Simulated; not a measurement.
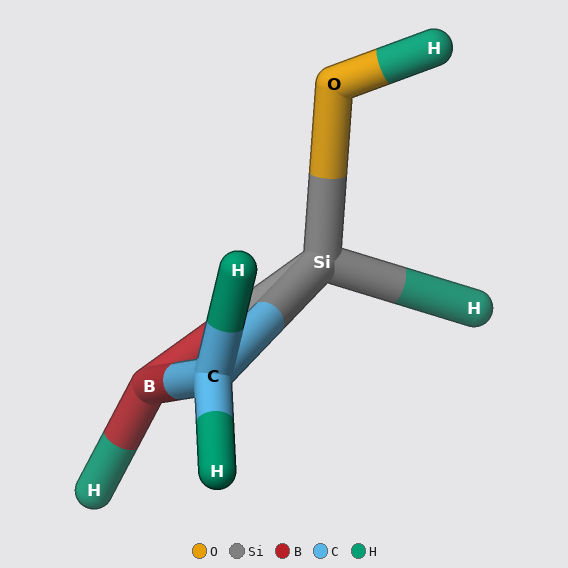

The structure as it stands in the input.

The calculation was set up as follows.

```yaml
crystal:
  periodic: [false, false, false]
  atoms:
    - {symbol: O, position_ang: [-0.886258, 0.739370, -1.600135]}
    - {symbol: Si, position_ang: [0.255873, 0.717457, -0.418695]}
    - {symbol: B, position_ang: [1.215548, -0.797793, 0.157191]}
    - {symbol: C, position_ang: [-0.142924, -0.948338, 0.725299]}
    - {symbol: H, position_ang: [-1.539712, 1.439831, -1.554434]}
    - {symbol: H, position_ang: [0.321380, 2.085969, 0.167870]}
    - {symbol: H, position_ang: [2.275083, -1.047142, 0.631495]}
    - {symbol: H, position_ang: [-1.073230, -0.907614, 0.146367]}
    - {symbol: H, position_ang: [-0.337262, -1.328042, 1.727841]}
basis:
  gaussian: {orbitals: def2-SVP}
hamiltonian: {xc: {name: BLYP}, dispersion: d3bjatm}
md: {timestep: 2 fs, n_steps: 20, ensemble: nvt_langevin, temperature: 500, initial_velocities: maxwell_boltzmann, friction: 0.01, seed: 717}
```

It was started with:

```sh
dft run in.yaml --threads 2 --pin off --events-out ev --progress --plain --max-ram 4352MiB
```

What the program printed (its end):

```
mean field -11710.99675817 eV, -430.3711928640 hartree, gradient 1.3e-5 eV, S^2 0.000000; 1 other end points of the search recorded, 0 dependent functions left out
the calculation of the forces begins
reference -11710.99708210 eV, -430.3712047683 hartree; 19, 19 occupied and 66, 66 virtual orbitals, 941 factors
md step    20: t =    40.00 fs  T =   580.2 K  F+E_penalty+E_count = -11711.34917409 eV  E_kin = 0.674965 eV  (29 SCF iters, 5 dispersion substeps)
Total energy: -11711.34949802 eV, -430.3841558146 hartree
Atom 0 at    -0.799153     0.758430    -1.656254 Å, force    -3.634630     2.132454    -0.047236 eV/Å
Atom 1 at     0.144016     0.789805    -0.274428 Å, force     0.690897    -0.402786     0.068030 eV/Å
Atom 2 at     1.375146    -0.704094     0.043535 Å, force    -0.561297     0.684648    -0.418203 eV/Å
Atom 3 at     0.046605    -1.283226     0.380402 Å, force    -0.245578    -0.708611     0.466054 eV/Å
Atom 4 at    -1.729614     1.345027    -1.569461 Å, force     3.254460    -2.104878    -0.296270 eV/Å
Atom 5 at    -0.296264     2.000978     0.520990 Å, force     0.112401    -0.194949     0.142370 eV/Å
Atom 6 at     2.507465    -0.886893     0.378994 Å, force     0.129827     0.005723     0.327626 eV/Å
Atom 7 at    -0.857844    -1.310959    -0.270819 Å, force     0.243211     0.220655     0.179096 eV/Å
Atom 8 at    -0.064813    -2.031476     1.218974 Å, force     0.010709     0.367746    -0.421468 eV/Å
Dipole moment:    -0.447512     0.320682     0.093189 e Å
```

The calculation finished and met its thresholds.

Time and hardware: the calculation behind this (9 atoms in its input) took 23 s on 2 threads of Arm Neoverse V2. The host was shared with other jobs. The program was a development build.
